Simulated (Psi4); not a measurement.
# HS (SMILES [SH]), step by step, part 2 of 2

Psi4 1.11. The steps go on from the part before.

## (3) Vibrational wavenumbers at UB97-3c/def2-mTZVP (density fitting) (run 2)

File hs.xyz:

```xyz
2
HS
S      0.574784    -0.187883     0.295575
H     -0.581667     0.190133    -0.299115
```

File run.py:

```python
import psi4

psi4.set_memory(1600000000)
psi4.set_num_threads(1)
psi4.core.set_output_file('hs.out', False)

with open('hs.xyz') as f:
    atoms = ''.join(f.readlines()[2:])
geom = psi4.geometry('0 2\n' + atoms + 'symmetry c1')

psi4.set_options({
    'reference': 'uks',
    't': 400.0,
    'rotational_symmetry_number': 1,
})

e_tot = psi4.frequencies("B97-3C")
print(f'total energy {e_tot:.8f} hartree = {e_tot * 27.211386:.5f} eV')
for k in ('ZPVE', 'ENTHALPY', 'GIBBS FREE ENERGY'):
    print(f'{k}: {psi4.variable(k):.8f} Eh')
```

The run is started by

```bash
$ python run.py
```

hs.out, shortened:

```text
[...]
  Running in c1 symmetry.
[...]
  Nuclear repulsion =    6.252152965865113
[...]
  Multiplicity = 2
[...]
  Nalpha       = 9
  Nbeta        = 8
[...]
    Number of basis functions: 25
[...]
   @DF-UKS iter   1:  -398.64062312746836   -1.71791e-01   1.22491e-02 ADIIS/DIIS
[...]
   @DF-UKS iter  26:  -398.67994151708155   -1.42109e-12   9.26138e-09 DIIS
[...]
   @S^2 Observed:                7.543531591E-01
[...]
  @DF-UKS Final Energy:  -398.67994151708155
   => Energetics <=
    Nuclear Repulsion Energy =              6.2398191260500395
    One-Electron Energy =                -562.8316837329515465
    Two-Electron Energy =                 183.8639321098503387
    DFT Exchange-Correlation Energy =     -25.9492666732404302
    Empirical Dispersion Energy =          -0.0027423467899638
    VV10 Nonlocal Energy =                  0.0000000000000000
    Total Energy =                       -398.6799415170815450
  UHF NO Occupations:
  HONO-2 :    7  A 1.9996394
  HONO-1 :    8  A 1.9985140
[...]
 Multipole Moments:
 ------------------------------------------------------------------------------------
     Multipole            Electronic (a.u.)      Nuclear  (a.u.)        Total (a.u.)
 ------------------------------------------------------------------------------------
 L = 1.  Multiply by 2.5417464519 to convert [e a0] to [Debye]
 Dipole X            :         -0.0000000           -0.0000000           -0.0000000
 Dipole Y            :          0.0000000           -0.0000000            0.0000000
 Dipole Z            :          0.8101614           -1.2320894           -0.4219280
 Magnitude           :                                                    0.4219280
[...]
  -Total Gradient:
     Atom            X                  Y                   Z
    ------   -----------------  -----------------  -----------------
       1       -0.000000000001    -0.000000000000     0.001179381521
       2       -0.000000000000    -0.000000000000    -0.001207880471
[...]
  ==> Harmonic Vibrational Analysis <==
[...]
  Freq [cm^-1]                2601.0714
[...]
  IR activ [km/mol]            13.7001
[...]
  Total E_0, Enthalpy at 0 [K]                                                         -398.67401879 [Eh]
[...]
  Total H, Enthalpy at  400.00 [K]                                                     -398.66958423 [Eh]
[...]
  Total G, Gibbs energy at  400.00 [K]                                                 -398.70016012 [Eh]
[...]
```

On the terminal:

```text
total energy -398.67994446 hartree = -10848.63386 eV
ZPVE: 0.00592568 Eh
ENTHALPY: -398.66958423 Eh
GIBBS FREE ENERGY: -398.70016012 Eh
```

Run time: 22 s. Hardware: 1 thread of Intel Xeon at 2.60GHz (Ice Lake), shared host; peak memory 0.25 GiB.

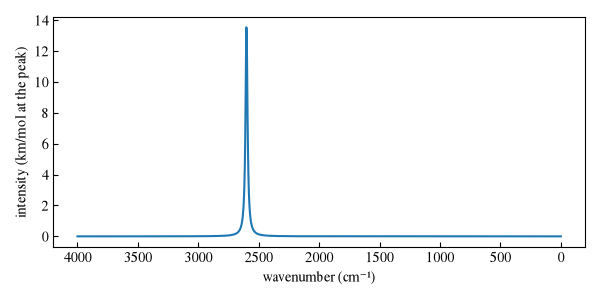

Harmonic infrared spectrum, unscaled, lines broadened by 10 cm⁻¹.

## (4) A single-point energy at UCCSD(T)/def2-TZVP (run 3)

File hs.dat:

```
memory 1.6 GB

molecule system {
  0 2
  S      1.08618434    -0.35504741     0.55855580
  H     -1.09919133     0.35929930    -0.56524543
  units au
}

set reference uhf
set scf_type pk
set num_frozen_docc 5

result, w = energy("ccsd(t)/def2-TZVP", return_wfn=True)
print_variables()
```

The run is started by

```bash
$ psi4 -i hs.dat -o hs.out -n 1
```

hs.out, shortened:

```text
[...]
  Running in c2v symmetry.
[...]
  Nuclear repulsion =    6.252152960899658
[...]
  Multiplicity = 2
[...]
  Nalpha       = 9
  Nbeta        = 8
[...]
    Number of basis functions: 43
[...]
   @UHF iter   1:  -398.07686103927438   -4.42892e-01   8.56882e-03 DIIS/ADIIS
[...]
   @UHF iter  13:  -398.09794614258374   -2.84217e-13   4.17364e-09 DIIS
[...]
   @S^2 Observed:                7.638163302E-01
[...]
  @UHF Final Energy:  -398.09794614258374
   => Energetics <=
    Nuclear Repulsion Energy =              6.2521529608996582
    One-Electron Energy =                -562.5777678024304578
    Two-Electron Energy =                 158.2276686989470136
    Total Energy =                       -398.0979461425837371
  UHF NO Occupations:
  HONO-2 :    2 B2 1.9996281
  HONO-1 :    5 A1 1.9937902
  HONO-0 :    2 B1 1.0000000
  LUNO+0 :    6 A1 0.0062098
  LUNO+1 :    3 B2 0.0003719
[...]
 Multipole Moments:
 ------------------------------------------------------------------------------------
     Multipole            Electronic (a.u.)      Nuclear  (a.u.)        Total (a.u.)
 ------------------------------------------------------------------------------------
 L = 1.  Multiply by 2.5417464519 to convert [e a0] to [Debye]
 Dipole X            :          0.0000000           -0.0000000           -0.0000000
 Dipole Y            :          0.0000000            0.0000000            0.0000000
 Dipole Z            :          0.8672757           -1.2296588           -0.3623831
 Magnitude           :                                                    0.3623831
[...]
      * MP2 total energy                      = -398.243639933457075
[...]
      * CCSD total energy                     = -398.269655093142376
[...]
      * CCSD(T) total energy                     = -398.275583344924144
[...]
```

Wall time 3.3 s (1 thread of Intel Xeon at 2.60GHz (Ice Lake), shared host); peak memory 0.2 GiB.

## (5) Summary of results

This closing draws on all 2 parts.

| quantity | value |
| --- | --- |
| run 1, UB97-3c/def2-mTZVP: total energy at the end | -398.67994 Eh |
| run 1, UB97-3c/def2-mTZVP: dipole moment | 1.07 D |
| run 1, UB97-3c/def2-mTZVP: HOMO energy (highest over α and β) | -5.97 eV |
| run 1, UB97-3c/def2-mTZVP: LUMO energy (lowest over α and β) | -5.79 eV |
| run 1, UB97-3c/def2-mTZVP: bond length | 1.354 Å |
| run 1, UB97-3c/def2-mTZVP: ⟨S²⟩ | 0.754 |
| run 2, UB97-3c/def2-mTZVP: harmonic wavenumber | 2601 cm⁻¹ |
| run 2, UB97-3c/def2-mTZVP: zero-point energy | 15.6 kJ/mol |
| run 2, UB97-3c/def2-mTZVP: ideal-gas entropy at 400 K (symmetry number 1 as used) | 48.0 cal/(mol K) |
| run 3, UCCSD(T)/def2-TZVP: total energy | -398.27558 Eh |
| run 3, UCCSD(T)/def2-TZVP: HOMO energy (Hartree–Fock orbitals) (highest over α and β) | -10.32 eV |
| run 3, UCCSD(T)/def2-TZVP: LUMO energy (Hartree–Fock orbitals) (lowest over α and β) | 0.24 eV |
| run 3, UCCSD(T)/def2-TZVP: correlation energy (5 core orbitals frozen) | -177.6 mEh |
| run 3, UCCSD(T)/def2-TZVP: (T) correction | -5.93 mEh |
| run 3, UCCSD(T)/def2-TZVP: ⟨S²⟩ of the reference determinant | 0.764 |
| run 3, UCCSD(T)/def2-TZVP: T1 diagnostic | 0.015 |

The optimisation (run 1, UB97-3c/def2-mTZVP) took 2 steps and changed the energy by -0.001 eV. The one mode (run 2, UB97-3c/def2-mTZVP) is real, so the shape is a minimum at this level. The triples (run 3, UCCSD(T)/def2-TZVP) make up 3.3 % of the correlation energy.
